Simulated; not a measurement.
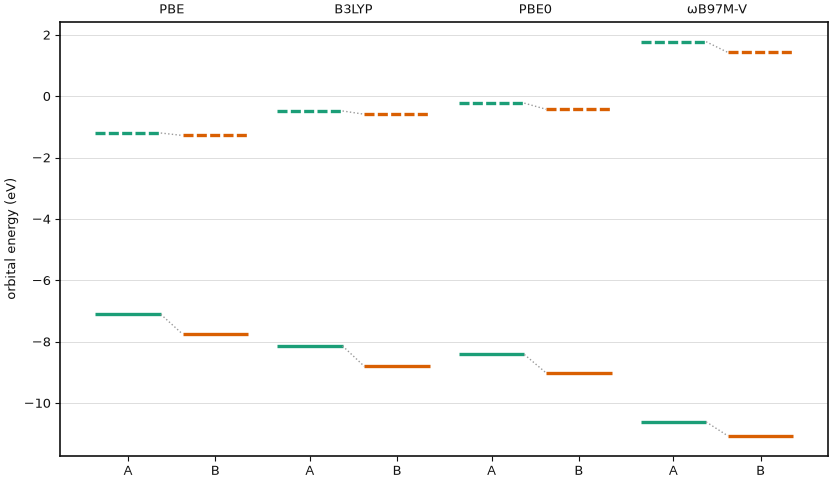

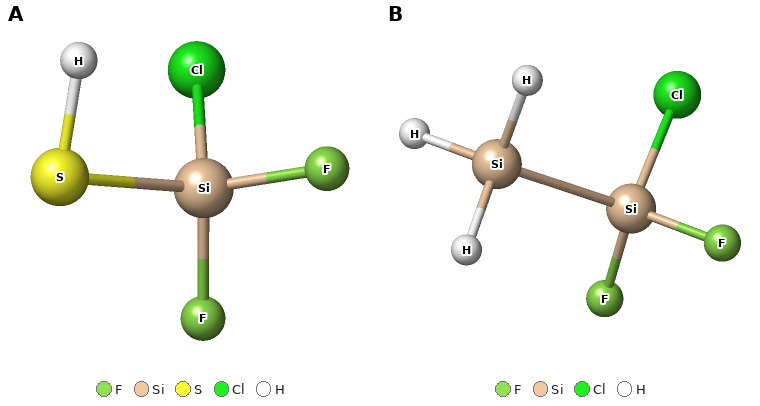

One change: A, SiHSClF₂ (SMILES F[Si](F)(S)Cl), becomes B, Si₂H₃ClF₂ (SMILES F[Si](F)([SiH3])Cl). SH on Si is replaced by SiH₃. HOMO (solid) and LUMO (dashed) computed in def2-TZVPP at PBE0-D4/def2-TZVP geometries, both minima by their frequencies, gas phase. Empty levels above zero depend strongly on the basis.

### What does the change do to HOMO and LUMO?

PBE: the HOMO falls by 0.65 eV, the LUMO falls by 0.08 eV, and the separation goes from 5.91 to 6.47 eV. B3LYP: the HOMO falls by 0.67 eV, the LUMO falls by 0.11 eV, and the separation goes from 7.66 to 8.22 eV. PBE0: the HOMO falls by 0.60 eV, the LUMO falls by 0.20 eV, and the separation goes from 8.19 to 8.59 eV. ωB97M-V: the HOMO falls by 0.46 eV, the LUMO falls by 0.35 eV, and the separation goes from 12.39 to 12.50 eV.

### Do the functionals agree on the effect?

They agree on the direction for both levels; the HOMO shift lies between −0.67 and −0.46 eV and the LUMO shift between −0.35 and −0.08 eV, while the separations themselves differ by up to 6.5 eV between functionals.
